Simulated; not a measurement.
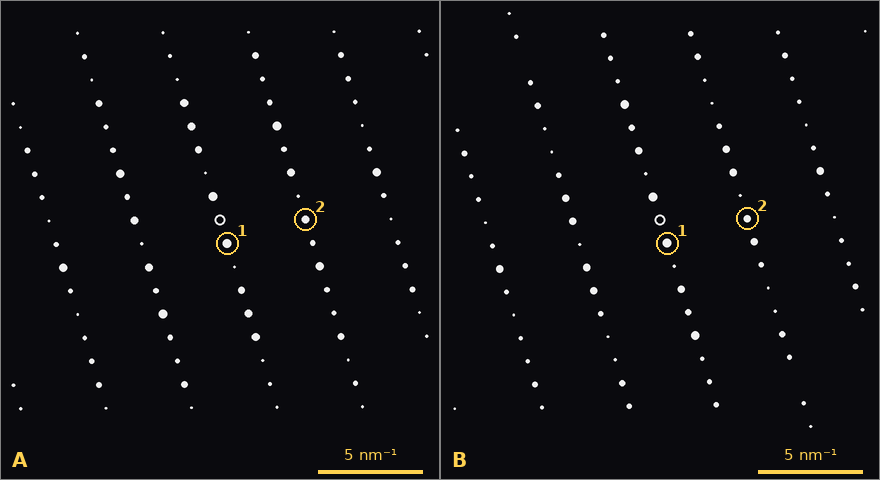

Kinematic electron diffraction patterns (120 kV, B = 0.5 Å², same scale) along [1-10] of the run's own cell, for the start and the end of one relaxation of MoBrO with DFT, PAW plane waves, r2scan. k mesh 6×6×4. The start is a generated model structure, and the relaxation ends in the nearest stationary point of its symmetry, not necessarily the ground state. Spot 1 is 0 0 -1 and spot 2 is 1 1 -1 in both.

Start structure:

```
Mo O Br
1.0
     3.78979    0.00000    0.00000
     0.00000    3.39324    0.00000
     0.00000    0.00000    8.45801
Mo O Br
2 2 2
Direct
  0.25000 0.25000 0.10400
  0.75000 0.75000 0.89600
  0.25000 0.75000 0.96300
  0.75000 0.25000 0.03700
  0.25000 0.75000 0.32800
  0.75000 0.25000 0.67200
```

**Which pattern belongs to the start structure, and which to the relaxed one?**

A is the start: its cell gives d(1) = 8.458 Å, d(2) = 2.422 Å and an angle of 73.4°. B is the relaxed structure, with d(1) = 8.571 Å (+1.3 %), d(2) = 2.373 Å (-2.0 %) and 73.9°.

**Name reflections whose intensity changes strongly on relaxation.**

1 1 -4 goes from 16 to 0.092 % of the strongest spot; 1 1 -3 goes from 84 to 11 % of the strongest spot; 1 1 -2 goes from 12 to 43 % of the strongest spot.

**Summarise the relaxation behind the change.**

The volume changed by -0.8 % to 17.98 Å³ an atom; with the mean shift removed, the atoms moved by up to 0.57 Å relative to the cell (O most); the space group stayed Pmmn (No. 59); the free energy fell by 330 meV an atom. Relaxed cell: a = 4.023 Å, b = 3.129 Å, c = 8.571 Å, α = 90.00°, β = 90.00°, γ = 90.00°.

Cost: the run behind this (6 atoms in its input) took 3.7 min of wall time on 2 threads of Arm Neoverse V1, with a peak memory of 0.69 GiB. Command: `dft run input.yaml --threads 2 --pin off --max-ram 2560MiB --backend cpu --events-out ev --progress --plain --runs-dir out`. The host was shared, and the program was a development build.
